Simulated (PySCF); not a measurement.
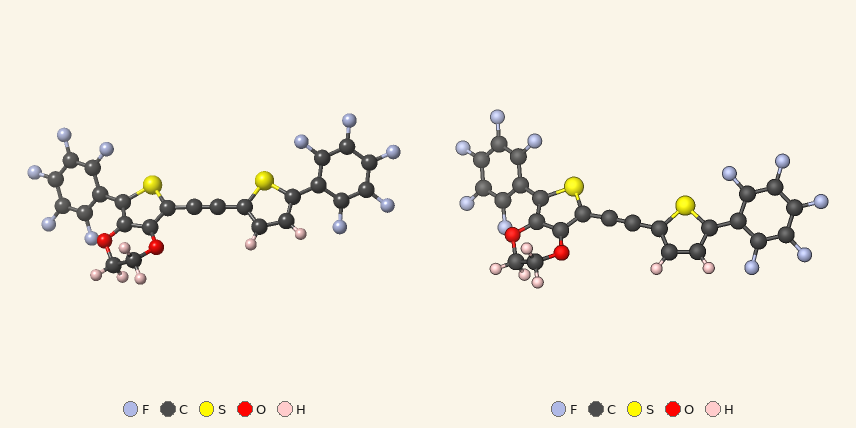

The same structure drawn twice, from different directions.

Computed geometry: GFN2-xTB optimisation. No frequency run is at hand to confirm it as a minimum.

> Count the atoms of each element.

C₂₄H₆F₁₀O₂S₂, 44 atoms: 24 carbon, 6 hydrogen, 10 fluorine, 2 oxygen and 2 sulfur.

> How many bonds of each kind are drawn?

24 C–C, 10 C–F, 6 C–H, 4 C–S, 4 C–O.

> Does it have rings?

Independent rings (smallest set): 2 of 5 members, 3 of 6 members, 4 of them aromatic.

The calculation behind this (44 atoms in its input) took 2.2 min of wall time on 4 threads of Arm Neoverse V1, with a peak memory of 2.8 GiB. The host was shared with other jobs, which can slow a run.
